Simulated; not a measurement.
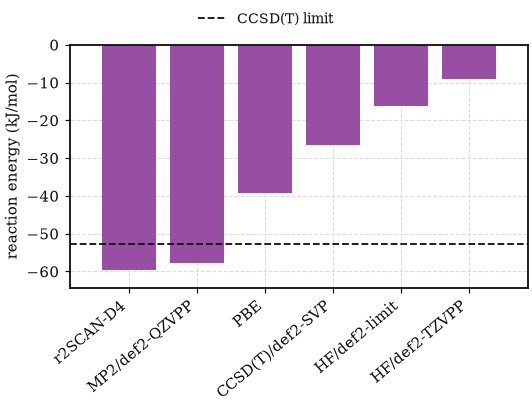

Electronic reaction energy of KLi ([Li][K]) + C₃H₁₀OSi (C[Si](C)(C)O) → C₃H₉LiOSi ([Li][O][Si](C)(C)C) + KH ([KH]) (SMILES in brackets) at several levels (functionals in def2-TZVPP unless a basis is named), isolated molecules at PBE0-D4 triple-zeta geometries, minima by their frequencies, no zero-point or thermal terms. The line is frozen-core CCSD(T) at the basis limit (MP2 extrapolated from triple and quadruple zeta, plus CCSD(T) less MP2 in a smaller set). No dispersion term is added to PBE. The distance of MP2/def2-QZVPP and CCSD(T)/def2-SVP to the limit includes basis error. The limit lies 18.5 kJ/mol from CCSD(T)/def2-TZVPP, so the line itself is uncertain by a part of that.

Question: What do zero-point energy and temperature add?

Answer: Zero-point change −19.3 kJ/mol; at 298.15 K and 1 bar the CCSD(T) limit plus thermal terms gives an enthalpy of reaction of −71.1 and a free energy of −65.8 kJ/mol (harmonic PBE0-D4 modes, ideal gas).

Question: Give the values.

Answer:
```tsv
level	kJ/mol	less CCSD(T) limit
r2SCAN-D4	−59.6	−6.8
MP2/def2-QZVPP	−57.8	−5.1
PBE	−39.2	13.5
CCSD(T)/def2-SVP	−26.4	26.3
HF/def2-limit	−16.3	36.4
HF/def2-TZVPP	−9.0	43.7
CCSD(T) limit	−52.7	0.0
```

Caveats: no scalar relativity up to krypton; outer-core shells are correlated without core-valence functions, which makes the correlated values less sure.
